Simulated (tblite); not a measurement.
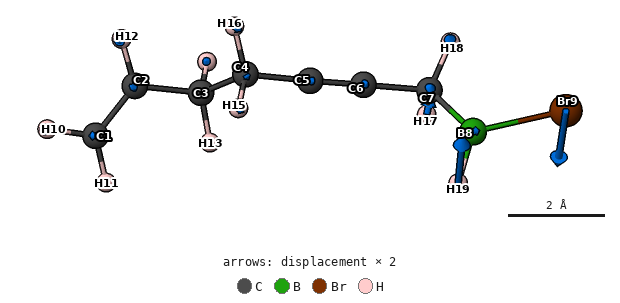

This is a relaxation of C7H10BBr. The starting structure is drawn; blue arrows show the displacements, 2 times their true length. The two geometries are superimposed by the best rigid fit.

A ball-and-stick model, seen face on.

These are results of GFN2-xTB geometry optimisation, gas phase in tblite 0.8.0, not measurements. 

What did the optimiser do to the structure, and how much energy did it gain?

Answer. The largest move after the best rigid fit is that of the Br atom, 0.88 Å. Largest moves by element: Br 0.88 Å, H 0.75 Å, C 0.11 Å, B 0.09 Å. Among the contacts that change: B–Br 1.997 → 1.865 Å, C–H 1.116 → 1.077 Å, C–C 1.485 → 1.452 Å, C–C 1.516 → 1.538 Å. Among the angles between lasting bonds that change: H–C–H 112.5° → 104.6°, C–C–C 104.6° → 110.7°, C–C–C 105.5° → 111.3°. Among other motions, groups turn about B–C by about 40°. The energy falls by 43.5 kJ/mol in 108 geometry steps.

The GFN2-xTB geometry optimisation behind this (19 atoms in its input) took 1.4 s (wall time) on one thread of Arm Neoverse N1, with a peak memory of 0.18 GiB. The host was shared with other jobs.
